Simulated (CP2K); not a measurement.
# C2H5AlClNO (SMILES [H]/N=C/C(Cl)[O][AlH2]): PM6

Aim: the energy change on altering one bond length of C2H5AlClNO at PM6, from 2 runs. 

Program for the calculation: CP2K 2026.2.

5 further runs of the same task are left out: 2 that didn't finish, 3 set aside as unsound or not needed.

## Step 1: The structure to begin with

C2H5AlClNO has 11 atoms, charge 0, and is taken as a singlet. As SMILES, `[H]/N=C/C(Cl)[O][AlH2]`. Geometry: a rough force-field guess. This is one conformer, not always the lowest.

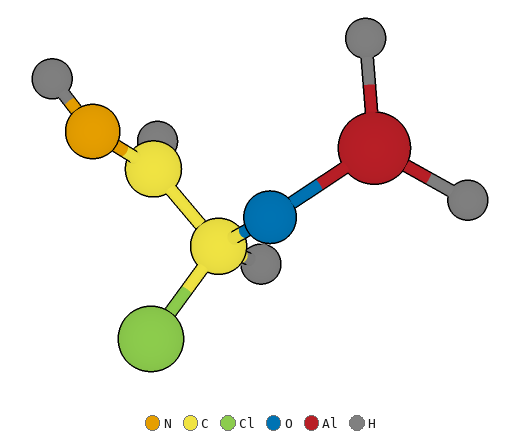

Viewed from a chosen angle; nitrogen amber, carbon yellow, chlorine green, oxygen blue, aluminium red, hydrogen grey.

## Step 2: Energy and gradient at PM6

Input file molecule.pdb:

```
HETATM    1 N    MOL A   1       1.086  -1.320   1.365  1.00  0.00           N
HETATM    2 C    MOL A   1      -0.044  -0.624   1.113  1.00  0.00           C
HETATM    3 C    MOL A   1      -0.701  -0.653  -0.265  1.00  0.00           C
HETATM    4 Cl   MOL A   1      -1.124  -2.307  -0.609  1.00  0.00          CL
HETATM    5 O    MOL A   1       0.261  -0.269  -1.256  1.00  0.00           O
HETATM    6 Al   MOL A   1       0.359   1.607  -1.406  1.00  0.00          AL
HETATM    7 H    MOL A   1       1.499  -1.244   2.291  1.00  0.00           H
HETATM    8 H    MOL A   1      -0.459  -0.007   1.891  1.00  0.00           H
HETATM    9 H    MOL A   1      -1.585  -0.010  -0.219  1.00  0.00           H
HETATM   10 H    MOL A   1       1.392   2.418  -0.484  1.00  0.00           H
HETATM   11 H    MOL A   1      -0.620   2.353  -2.399  1.00  0.00           H
END
```

Input file gas.inp:

```
&GLOBAL
 PROJECT gas
 RUN_TYPE ENERGY_FORCE
 PRINT_LEVEL MEDIUM
&END GLOBAL

&FORCE_EVAL
 METHOD Quickstep
 &DFT
  CHARGE 0
  MULTIPLICITY 1
  &QS
   METHOD PM6
   EPS_DEFAULT 1.0E-10
   &SE
    &COULOMB
     CUTOFF [angstrom] 50
     RC_RANGE [angstrom] 0
    &END COULOMB
    &EXCHANGE
     CUTOFF [angstrom] 50
     RC_RANGE [angstrom] 0
    &END EXCHANGE
   &END SE
  &END QS
  &POISSON
   PERIODIC NONE
   POISSON_SOLVER ANALYTIC
  &END POISSON
  &SCF
   SCF_GUESS ATOMIC
   EPS_SCF 1.0E-06
   MAX_SCF 50
   &OT ON
    MINIMIZER CG
    PRECONDITIONER FULL_ALL
   &END OT
   &OUTER_SCF
    EPS_SCF 1.0E-06
    MAX_SCF 5
   &END OUTER_SCF
  &END SCF
  &PRINT
   &MOMENTS
    PERIODIC F
    REFERENCE COM
    MAX_MOMENT 1
   &END MOMENTS
   &MO_CUBES
    NLUMO 5
    NHOMO -1
    WRITE_CUBE F
   &END MO_CUBES
   &HIRSHFELD OFF
   &END HIRSHFELD
  &END PRINT
 &END DFT
 &SUBSYS
  &CELL
   ABC [angstrom] 11.1 12.7 12.7
   PERIODIC NONE
  &END CELL
  &TOPOLOGY
   COORD_FILE_NAME molecule.pdb
   COORD_FILE_FORMAT PDB
   CONN_FILE_FORMAT OFF
   &CENTER_COORDINATES
   &END CENTER_COORDINATES
  &END TOPOLOGY
 &END SUBSYS
 &PRINT
  &FORCES ON
  &END FORCES
 &END PRINT
&END FORCE_EVAL
```

Command:

```console
$ OMP_NUM_THREADS=1 cp2k.psmp -i gas.inp -o gas.out
```

Output:

```text
CP2K| version string:                                       CP2K version 2026.2
[...]
 GLOBAL| Method name                                                        CP2K
[...]
 GLOBAL| Run type                                                   ENERGY_FORCE
[...]
                             - Atoms:                                         11
[...]
                             - Spherical basis functions:                     39
[...]
 Number of electrons:                                                         34
[...]
     1 OT CG       0.15E+00    0.0     0.29437427       -33.6845617992 -3.37E+01
[...]
     3 OT CG       0.41E+00    0.0     0.00000070       -39.9366173901 -7.37E-10
  *** SCF run converged in     3 steps ***
  Core-core repulsion energy [eV]:                           2635.04551414814659
  Core Hamiltonian energy [eV]:                             -1754.91642641330372
  Two-electron integral energy [eV]:                        -3933.71942694124618
  Electronic energy [eV]:                                   -3721.77613988392659
  Total energy [eV]:                                        -1086.73062573578022
  Atomic reference energy [eV]:                              1087.99278129879985
  Heat of formation [kcal/mol]:                                29.10600103837650
[...]
 SE_DIPOLE| Moment [Debye]          1.43420575      -4.98250243      -2.07422764
 SE_DIPOLE| Derivative [a.u.]       0.00000000       0.00000000       0.00000000
 *** WARNING in qs_scf_post_se.F:140 :: Printing of MO cube files not ***
 *** implemented for Semi-Empirical method.                           ***
 ENERGY| Total FORCE_EVAL ( QS ) energy [hartree]            -39.936617390214749
 FORCES| Atomic forces [hartree/bohr]
 FORCES|   Atom     x               y               z               |f|
 FORCES|      1 -6.44041354E-02  3.34085988E-02 -2.53982988E-02   7.68706752E-02
 FORCES|      2  8.27782786E-02 -4.22301085E-02  2.31228385E-02   9.57616370E-02
 FORCES|      3  3.60657311E-02  2.33901514E-02  5.90072527E-03   4.33895690E-02
 FORCES|      4 -8.85949530E-03 -2.01951100E-02 -8.16995935E-03   2.35176819E-02
 FORCES|      5 -1.34632779E-02  5.07570086E-02  5.52139120E-03   5.28017001E-02
 FORCES|      6  3.39815662E-03 -3.23157665E-02  1.09449139E-02   3.42877146E-02
 FORCES|      7 -4.87803939E-03  3.01880671E-03 -7.42618439E-04   5.78445714E-03
 FORCES|      8 -1.25602287E-02  7.65885802E-03  4.92890736E-04   1.47193883E-02
 FORCES|      9 -1.21703393E-02  9.50913351E-04 -6.31383790E-03   1.37435783E-02
 FORCES|     10 -1.01717407E-02 -1.47601571E-02 -9.53597222E-03   2.03042191E-02
 FORCES|     11  4.26509053E-03 -9.68319484E-03  4.17792708E-03   1.13758663E-02
 FORCES| Sum     1.22124533E-15  1.49880108E-15 -5.48172618E-16
 FORCES| Total atomic force                                       2.00956166E-15
[...]
```

Run time: 1.2 s. Hardware: 1 thread of Arm Neoverse N1, shared host; peak memory 0.14 GiB.

## Step 3: The distorted shape at the same level

Input file molecule.pdb:

```
HETATM    1 N    MOL A   1       0.989  -1.246   1.266  1.00  0.00           N
HETATM    2 C    MOL A   1      -0.141  -0.549   1.013  1.00  0.00           C
HETATM    3 C    MOL A   1      -0.799  -0.578  -0.365  1.00  0.00           C
HETATM    4 Cl   MOL A   1      -1.222  -2.233  -0.709  1.00  0.00          CL
HETATM    5 O    MOL A   1       0.163  -0.194  -1.355  1.00  0.00           O
HETATM    6 Al   MOL A   1       0.261   1.681  -1.506  1.00  0.00          AL
HETATM    7 H    MOL A   1       1.401  -1.170   2.191  1.00  0.00           H
HETATM    8 H    MOL A   1      -0.556   0.068   1.792  1.00  0.00           H
HETATM    9 H    MOL A   1      -1.683   0.064  -0.318  1.00  0.00           H
HETATM   10 H    MOL A   1       1.294   2.492  -0.583  1.00  0.00           H
HETATM   11 H    MOL A   1      -0.620   2.353  -2.399  1.00  0.00           H
END
```

Input file qs.inp:

```
&GLOBAL
  PROJECT_NAME qs
  RUN_TYPE ENERGY_FORCE
  PRINT_LEVEL MEDIUM
&END GLOBAL
&FORCE_EVAL
  METHOD QS
  &DFT
    ! Quickstep
    &QS
      METHOD PM6
      EPS_DEFAULT 1.0E-10
      &SE
        &COULOMB
          CUTOFF [angstrom] 50
          RC_RANGE [angstrom] 0
        &END COULOMB
        &EXCHANGE
          CUTOFF [angstrom] 50
          RC_RANGE [angstrom] 0
        &END EXCHANGE
      &END SE
    &END QS
    &POISSON
      PERIODIC NONE
      POISSON_SOLVER ANALYTIC
    &END POISSON
    ! self-consistent field
    &SCF
      SCF_GUESS ATOMIC
      EPS_SCF 1.0E-06
      MAX_SCF 50
      &OT
        MINIMIZER CG
        PRECONDITIONER FULL_ALL
      &END OT
      &OUTER_SCF
        EPS_SCF 1.0E-06
        MAX_SCF 5
      &END OUTER_SCF
    &END SCF
    &PRINT
      &MOMENTS
        PERIODIC F
        REFERENCE COM
        MAX_MOMENT 1
      &END MOMENTS
      &MO_CUBES
        NLUMO 5
        NHOMO -1
        WRITE_CUBE F
      &END MO_CUBES
      &HIRSHFELD OFF
      &END HIRSHFELD
    &END PRINT
  &END DFT
  ! structure
  &SUBSYS
    &CELL
      ABC 11.1 12.7 12.6
      PERIODIC NONE
    &END CELL
    &TOPOLOGY
      COORD_FILE_NAME molecule.pdb
      COORD_FILE_FORMAT PDB
      CONN_FILE_FORMAT OFF
      &CENTER_COORDINATES
      &END CENTER_COORDINATES
    &END TOPOLOGY
  &END SUBSYS
  &PRINT
    &FORCES ON
    &END FORCES
  &END PRINT
&END FORCE_EVAL
```

Command:

```console
$ OMP_NUM_THREADS=1 cp2k.psmp -i qs.inp -o qs.out
```

Output (excerpt; [...] marks lines left out):

```text
CP2K| version string:                                       CP2K version 2026.2
[...]
 GLOBAL| Method name                                                        CP2K
[...]
 GLOBAL| Run type                                                   ENERGY_FORCE
[...]
                             - Atoms:                                         11
[...]
                             - Spherical basis functions:                     39
[...]
 Number of electrons:                                                         34
[...]
     1 OT CG       0.15E+00    0.0     0.29665280       -33.6074199470 -3.36E+01
[...]
     3 OT CG       0.40E+00    0.0     0.00000084       -39.9270867683 -9.30E-10
  *** SCF run converged in     3 steps ***
  Core-core repulsion energy [eV]:                           2641.26296455288320
  Core Hamiltonian energy [eV]:                             -1757.00126904240824
  Two-electron integral energy [eV]:                        -3941.46595967573421
  Electronic energy [eV]:                                   -3727.73424888027466
  Total energy [eV]:                                        -1086.47128432739191
  Atomic reference energy [eV]:                              1087.99278129879985
  Heat of formation [kcal/mol]:                                35.08655646514267
[...]
 SE_DIPOLE| Moment [Debye]          1.52430067      -5.04383116      -1.96872143
 SE_DIPOLE| Derivative [a.u.]       0.00000000       0.00000000       0.00000000
 *** WARNING in qs_scf_post_se.F:140 :: Printing of MO cube files not ***
 *** implemented for Semi-Empirical method.                           ***
 ENERGY| Total FORCE_EVAL ( QS ) energy [hartree]            -39.927086768436411
[...]
```

Wall time 1.2 s (1 thread of Arm Neoverse N1, shared host); peak memory 0.14 GiB.

## Step 4: Summary of results

Level: PM6.

| quantity | value |
| --- | --- |
| first shape: total energy | -39.93662 Eh |
| first shape: dipole moment | 5.58 D |
| first shape: heat of formation at this unrelaxed shape | 29.1 kcal/mol |
| first shape: largest force on an atom | 4.924 eV/Å |
| distorted shape: total energy | -39.92709 Eh |
| distorted shape: dipole moment | 5.62 D |
| distorted shape: heat of formation at this unrelaxed shape | 35.1 kcal/mol |
| distorted shape: largest force on an atom | 5.885 eV/Å |
| energy change with the Al6–H11 bond shortened from 1.581 to 1.423 Å | 0.259 eV |

What this shows: With the Al6–H11 bond shortened from 1.581 to 1.423 Å the energy rises by 0.26 eV (25.0 kJ/mol). The first shape isn't relaxed at this level, so the change isn't measured from a minimum. The largest force (first shape) is 4.92 eV/Å: the shape isn't a stationary point for this species at this level.
